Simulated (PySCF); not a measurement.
System: C₅H₆NO₂S (SMILES COCc1ncc([O-])s1) (charge −1).

```yaml
atoms:
  - { symbol: C, position_ang: [2.0423, 0.9917, -0.3705] }
  - { symbol: O, position_ang: [1.8236, -0.2125, -1.0554] }
  - { symbol: C, position_ang: [1.0083, -1.1298, -0.3228] }
  - { symbol: C, position_ang: [-0.3275, -0.6155, 0.0788] }
  - { symbol: N, position_ang: [-1.3748, -0.6112, -0.6684] }
  - { symbol: C, position_ang: [-2.4620, -0.1003, -0.0648] }
  - { symbol: C, position_ang: [-2.3570, 0.3469, 1.2443] }
  - { symbol: O, position_ang: [-3.1538, 0.8459, 2.0314] }
  - { symbol: S, position_ang: [-0.5865, 0.0403, 1.7062] }
  - { symbol: H, position_ang: [2.7021, 1.5924, -0.9970] }
  - { symbol: H, position_ang: [2.5180, 0.8122, 0.6036] }
  - { symbol: H, position_ang: [1.1060, 1.5327, -0.1999] }
  - { symbol: H, position_ang: [1.5568, -1.4460, 0.5794] }
  - { symbol: H, position_ang: [0.8918, -1.9799, -1.0012] }
  - { symbol: H, position_ang: [-3.3919, -0.0588, -0.6084] }
```

Geometry: GFN2-xTB.

The calculation used PBE0/pcSseg-1, SCF density, gas phase, non-relativistic in PySCF 2.14.0.

**What can the converged electron density and electron localisation function tell about the bonding?**

C–O (1.23 Å): ρ is about 3.1 e/Å³ halfway; the ELF peaks at about 0.85 between the atoms (a multiple bond).
C–N (1.29 Å): ρ is about 2.7 e/Å³ halfway; the ELF peaks at about 0.90 between the atoms; localised, covalent bonding.
C–C (1.39 Å): ρ is about 2.1 e/Å³ halfway; the ELF peaks at about 0.95 between the atoms (localised, covalent bonding).
C–S (1.77 Å): the density is about 1.3 e/Å³ at the midpoint; the ELF peaks at about 0.90 between the atoms: a shared electron pair.

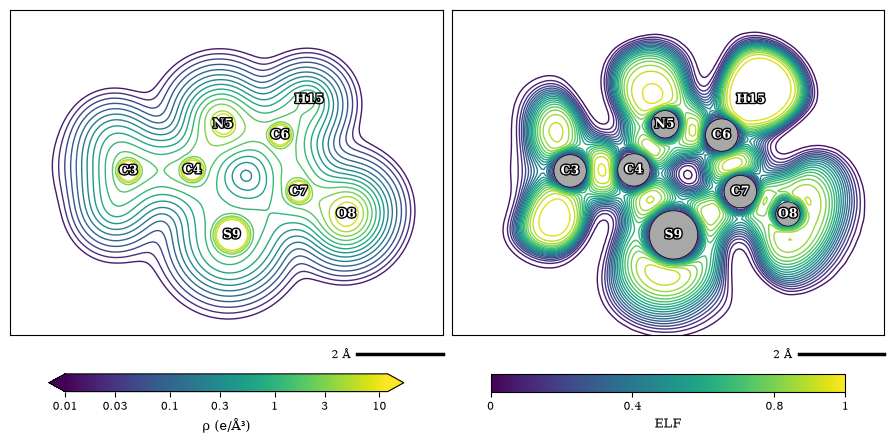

Computed electron density and electron localisation function on the plane of atoms C3, C4 and S9, in this order. Grey discs cover the atomic cores in the ELF map. 

Time and hardware: the PBE0/pcSseg-1 NMR shielding run behind this (15 atoms in its input) took 67 s on one thread of Arm Neoverse N1, with a peak memory of 0.86 GiB. The host was shared with other jobs.
